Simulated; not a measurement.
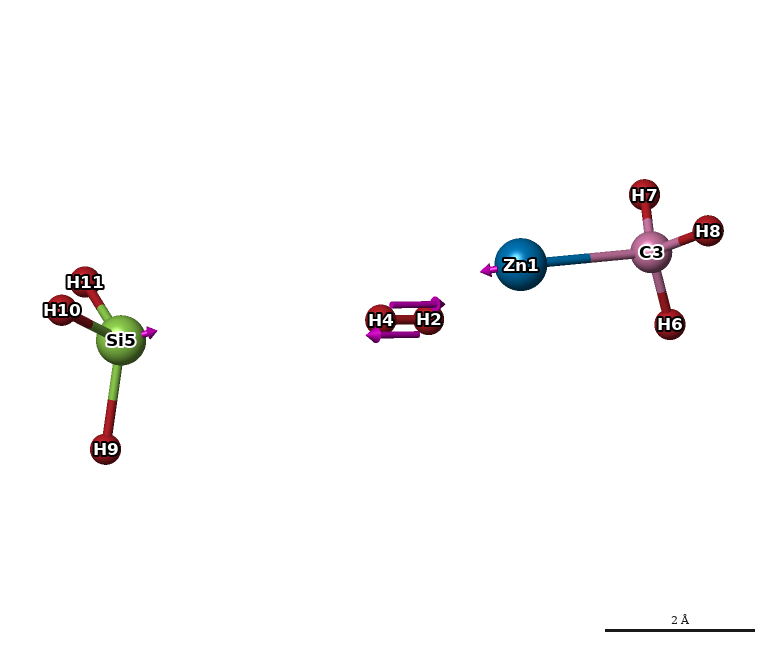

Arrows show the forces on the atoms, 0.5 Å of arrow for 1 eV/Å; forces under a tenth of the largest aren't drawn. Level of theory: PBE0-D4/def2-SVP.

> Along which bond is the force strongest?

H2–H4, now 0.840 Å: the forces pull its atoms together, so a first step downhill shortens it.

List the force components in the frame of the picture (x right, y up, z towards the viewer), in eV/Å.

```tsv
atom	Fx	Fy	Fz
Zn1	−0.48	−0.09	−0.04
H2	−1.41	−0.02	1.17
C3	0.01	0.00	0.00
H4	1.46	0.02	−1.21
Si5	0.41	0.11	0.09
H6	0.00	0.00	0.00
H7	0.00	0.00	0.01
H8	−0.01	0.00	−0.01
H9	0.00	0.01	0.00
H10	0.02	−0.02	−0.02
H11	0.01	−0.02	0.01
```

Cost: the PBE0-D4/def2-SVP run behind this (11 atoms in its input) took 32 s of wall time on 8 threads of Arm Neoverse V2. The host was shared, so the time is rough. The program was a development build.
